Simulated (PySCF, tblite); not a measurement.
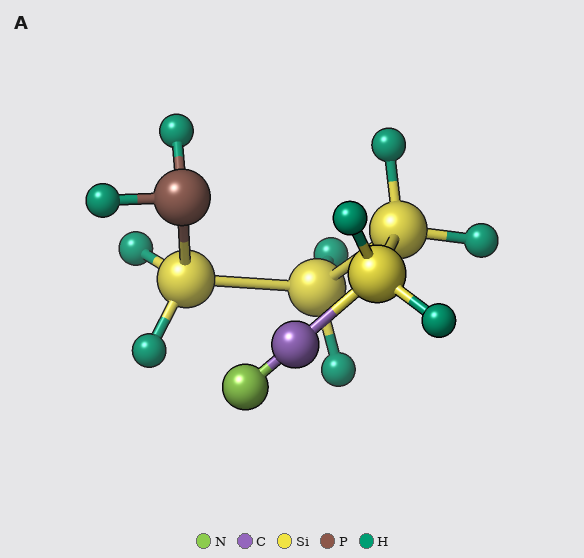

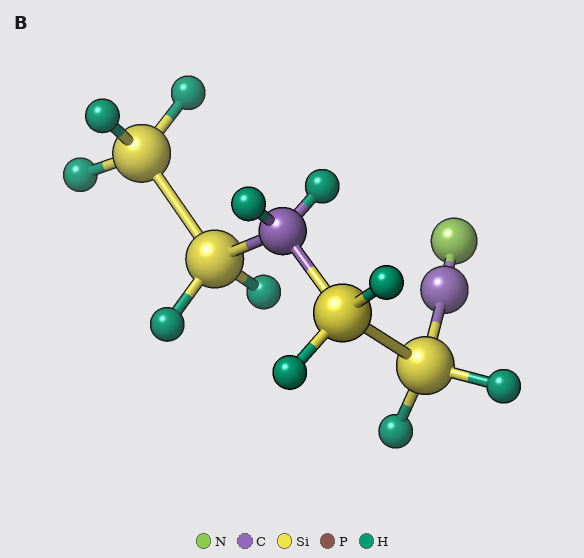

Two related species, optimised with GFN2-xTB; properties computed with PySCF 2.14.0. Both: charge 0, singlet.

Identify both.

A is CH10NPSi4 (N#C[SiH2][SiH2][SiH2][SiH2]P), B is C2H11NSi4 (N#C[SiH2][SiH2]C[SiH2][SiH3]).

Compare them. With CAM-B3LYP/def2-SVPD: dipole moment (D), HOMO–LUMO gap (eV), HOMO energy (Kohn–Sham orbital) (eV), lowest vertical singlet excitation (eV), mean static polarisability (bohr³). With PBE0/pcSseg-1: shielding of N (ppm), Hirshfeld charge of N (e), IAO charge of N (e). With GFN2-xTB: mean N–C length (Å).

```
                               quantity       A       B
                      dipole moment (D)    3.05    3.58
                     HOMO–LUMO gap (eV)    8.69    9.69
   HOMO energy (Kohn–Sham orbital) (eV)   −8.74   −9.61
lowest vertical singlet excitation (eV)    5.86    6.90
     mean static polarisability (bohr³)   152.7   138.3
                   shielding of N (ppm)  −100.0  −102.7
              Hirshfeld charge of N (e)   −0.19   −0.20
                    IAO charge of N (e)   −0.22   −0.21
                    mean N–C length (Å)   1.147   1.147
```

Each is one conformer, and GFN2-xTB frequency runs at these geometries show minima.

The geometry is semi-empirical. Around P, Si such bond lengths and angles can be off by a tenth of an ångström or more and by several degrees, and values that hang on the shape move with them.

Wall-clock times with 17 to 18 atoms in the input: PBE0/pcSseg-1 NMR shielding in PySCF (2 runs), 70 to 71 s each; TDDFT CAM-B3LYP/def2-SVPD in PySCF (2 runs), 2.2 to 2.7 min each. They ran on one thread of Arm Neoverse N1. The times give a sense of scale, and aren't a controlled comparison. The hosts were shared with other jobs.
